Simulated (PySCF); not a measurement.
# One shape, several levels: C6H5N (SMILES N#CC1=CCC=C1)

We compute a comparison of 5 runs (HF/cc-pVDZ, B3LYP/6-31G*, M06-2X/6-31+G*, TPSS/aug-cc-pVDZ) of C6H5N. 

The results are computed with PySCF 2.14.0.

## (1) Starting point

The species is C6H5N (12 atoms), meant as a singlet with charge 0. As SMILES, `N#CC1=CCC=C1`. Geometry: relaxed at PBE0-D4/def2-TZVP.

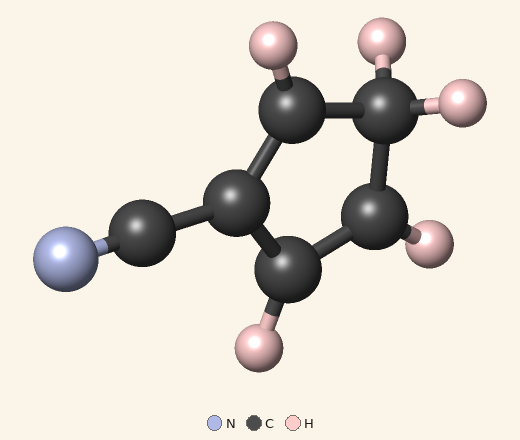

The structure, seen from a chosen angle (nitrogen light blue, carbon dark grey, hydrogen pink).

## (2) Energy and gradient at HF/cc-pVDZ (run 1)

run.py reads:

```python
# N#CC1=CCC=C1
import pyscf.grad
from pyscf import gto, scf

mol = gto.Mole()
mol.atom = '''
N      1.679400    -6.152192     1.910513
C      1.123631    -4.137177     1.302210
C      0.463172    -1.660313     0.512305
C     -0.949965     0.002835     1.827743
C     -1.186748     2.365370     0.325789
C      0.281002     1.818106    -2.017472
C      1.232290    -0.523454    -1.893128
H     -1.780311    -0.308592     3.666636
H     -3.171149     2.818149    -0.078613
H     -0.438794     4.004141     1.355878
H      0.514006     3.141670    -3.555331
H      2.378976    -1.472853    -3.292281
'''
mol.basis = 'cc-pvdz'
mol.unit = 'bohr'
mol.max_memory = 1860
mol.verbose = 4
mol.build()

calc0 = scf.RHF(mol)
calc0.conv_tol = 1e-10
calc0.kernel()
if not calc0.converged:
    calc0 = calc0.newton().run(calc0.mo_coeff, calc0.mo_occ)

energy = calc0.e_tot
print('E(%s) = %.9f' % ('HF', energy))
grad = calc0.Gradients().kernel()
dip = calc0.dip_moment()
pop, q = calc0.mulliken_pop()
```

The run is started by

```console
OMP_NUM_THREADS=1 python run.py
```

Output:

```text
PySCF version 2.14.0

[... 72 lines left out ...]
converged SCF energy = -284.55099613541
[... 12 lines left out ...]
Dipole moment(X, Y, Z, Debye): -1.47612,  4.60173, -0.99408
[... 136 lines left out ...]
charge of   11H =      0.03401
```

Wall time 54 s (1 thread of Intel Xeon at 2.50GHz (Skylake/Cascade Lake), shared host); peak memory 0.34 GiB.

## (3) Energy and gradient at B3LYP/6-31G(d) (spherical functions) (run 2)

calc.py reads:

```python
# N#CC1=CCC=C1
import pyscf.grad
from pyscf import gto, dft

molecule = gto.M(
    atom='''
N    0.888700  -3.255600   1.011000
C    0.594600  -2.189300   0.689100
C    0.245100  -0.878600   0.271100
C   -0.502700   0.001500   0.967200
C   -0.628000   1.251700   0.172400
C    0.148700   0.962100  -1.067600
C    0.652100  -0.277000  -1.001800
H   -0.942100  -0.163300   1.940300
H   -1.678100   1.491300  -0.041600
H   -0.232200   2.118900   0.717500
H    0.272000   1.662500  -1.881400
H    1.258900  -0.779400  -1.742200
''',
    max_memory=1860,
    basis='6-31g*',
    verbose=4,
)

mf = dft.RKS(molecule, xc='b3lyp')
mf.conv_tol = 1e-10
mf.grids.level = 5
mf.kernel()
if not mf.converged:
    mf = mf.newton().run(mf.mo_coeff, mf.mo_occ)

energy = mf.e_tot
print('Final energy', energy)
grad = mf.Gradients().kernel()
dip = mf.dip_moment()
pop, q = mf.mulliken_pop()
```

The run is started by

```console
OMP_NUM_THREADS=1 python calc.py
```

Output:

```text
PySCF version 2.14.0

[... 84 lines left out ...]
converged SCF energy = -286.339328542086
Final energy -286.33932854208587
[... 12 lines left out ...]
Dipole moment(X, Y, Z, Debye): -1.39484,  4.44476, -1.01898
[... 121 lines left out ...]
charge of   11H =      0.14943
```

It took 2 min on 1 thread of Intel Xeon at 2.50GHz (Skylake/Cascade Lake), shared host; peak memory 1.1 GiB.

Run 3 isn't shown in full; the table further down has it.

## (4) Energy and forces at M06-2X/6-31+G(d) (spherical functions) (run 4)

calc.py reads:

```python
from pyscf import gto, dft

mol = gto.Mole()
mol.atom = '''
N    0.888700  -3.255600   1.011000
C    0.594600  -2.189300   0.689100
C    0.245100  -0.878600   0.271100
C   -0.502700   0.001500   0.967200
C   -0.628000   1.251700   0.172400
C    0.148700   0.962100  -1.067600
C    0.652100  -0.277000  -1.001800
H   -0.942100  -0.163300   1.940300
H   -1.678100   1.491300  -0.041600
H   -0.232200   2.118900   0.717500
H    0.272000   1.662500  -1.881400
H    1.258900  -0.779400  -1.742200
'''
mol.basis = '6-31+g*'
mol.charge = 0
mol.max_memory = 1860
mol.verbose = 4
mol.build()

mf = dft.RKS(mol, xc='m06-2x')
mf.grids.level = 5
mf.conv_tol = 1e-10
mf.kernel()
if not mf.converged:
    mf = mf.newton().run(mf.mo_coeff, mf.mo_occ)

e_tot = mf.e_tot
print('E = %.10f Eh' % e_tot)
grad = mf.nuc_grad_method().kernel()
mf.analyze()
```

The run is started by

```console
OMP_NUM_THREADS=1 python calc.py
```

Output:

```text
PySCF version 2.14.0

[... 118 lines left out ...]
MO #11  energy= -0.832782750441055 occ= 2
[... 24 lines left out ...]
MO #36  energy= 0.0899236167623818 occ= 0
[... 24 lines left out ...]
MO #61  energy= 0.306136909009231  occ= 0
[... 24 lines left out ...]
MO #86  energy= 0.995487907995714  occ= 0
[... 24 lines left out ...]
MO #111 energy= 1.93113114165134   occ= 0
[... 24 lines left out ...]
MO #136 energy= 3.45851208022979   occ= 0
[... 151 lines left out ...]
Dipole moment(X, Y, Z, Debye): -1.47650,  4.61987, -1.00829
```

It took 4 min on 1 thread of Intel Xeon at 2.50GHz (Skylake/Cascade Lake), shared host; peak memory 1.5 GiB.

## (5) Energy and forces at TPSS/aug-cc-pVDZ (run 5)

run.py reads:

```python
from pyscf import gto, dft

system = gto.M(
    atom=[
    ('N', (0.888700, -3.255600, 1.011000)),
    ('C', (0.594600, -2.189300, 0.689100)),
    ('C', (0.245100, -0.878600, 0.271100)),
    ('C', (-0.502700, 0.001500, 0.967200)),
    ('C', (-0.628000, 1.251700, 0.172400)),
    ('C', (0.148700, 0.962100, -1.067600)),
    ('C', (0.652100, -0.277000, -1.001800)),
    ('H', (-0.942100, -0.163300, 1.940300)),
    ('H', (-1.678100, 1.491300, -0.041600)),
    ('H', (-0.232200, 2.118900, 0.717500)),
    ('H', (0.272000, 1.662500, -1.881400)),
    ('H', (1.258900, -0.779400, -1.742200)),
],
    charge=0,
    max_memory=1860,
    spin=0,
    verbose=4,
    basis='aug-cc-pvdz',
)

ks = dft.RKS(system, xc='tpss')
ks.conv_tol = 1e-10
ks.grids.level = 5
ks.kernel()
if not ks.converged:
    ks = ks.newton().run(ks.mo_coeff, ks.mo_occ)

energy = ks.e_tot
print('E(%s) = %.9f' % ('TPSS', energy))
grad = ks.nuc_grad_method().kernel()
dip = ks.dip_moment()
pop, q = ks.mulliken_pop()
```

The run is started by

```console
OMP_NUM_THREADS=1 python run.py
```

Output:

```text
PySCF version 2.14.0

[... 87 lines left out ...]
converged SCF energy = -286.434658167234
[... 13 lines left out ...]
Dipole moment(X, Y, Z, Debye): -1.44242,  4.59049, -1.04889
[... 219 lines left out ...]
charge of   11H =     -0.63995
```

Wall time 13 min (1 thread of Intel Xeon at 2.50GHz (Skylake/Cascade Lake), shared host); peak memory 1.7 GiB.

## (6) All runs side by side

| run | level | integration grid | Cartesian functions | energy (Eh) | dipole moment (D) | HOMO energy (eV) | LUMO energy (eV) | wall time |
| --- | --- | --- | --- | --- | --- | --- | --- | --- |
| 1 | HF/cc-pVDZ | – | no | -284.550996 | 4.93 | -9.11 | 2.28 | 54 s |
| 2 | B3LYP/6-31G* (spherical functions) | 5 | no | -286.339329 | 4.77 | -6.61 | -1.46 | 2 min |
| 3 | B3LYP/6-31G* (Cartesian functions) | 5 | yes | -286.345916 | 4.77 | -6.61 | -1.47 | 2 min |
| 4 | M06-2X/6-31+G* (spherical functions) | 5 | no | -286.227397 | 4.95 | -8.26 | -0.77 | 4 min |
| 5 | TPSS/aug-cc-pVDZ | 5 | no | -286.434658 | 4.92 | -6.11 | -2.41 | 13 min |

## (7) Summary of results

| quantity | value |
| --- | --- |
| run 5: total energy | -286.43466 Eh |
| run 5: dipole moment | 4.92 D |
| run 5: HOMO energy | -6.11 eV |
| run 5: LUMO energy | -2.41 eV |
| run 5: HOMO–LUMO gap | 3.70 eV |
| run 5: largest force on an atom | 2.576 eV/Å |

In words: The dipole moment (its size) runs from 4.77 D (B3LYP/6-31G*) to 4.95 D (M06-2X/6-31+G*). The two ends differ in method and basis. The HOMO–LUMO gap runs from 3.70 eV (TPSS/aug-cc-pVDZ) to 11.39 eV (HF/cc-pVDZ). Totals of different functionals can't be ranked against each other. All runs together took 22 min, the longest 13 min.
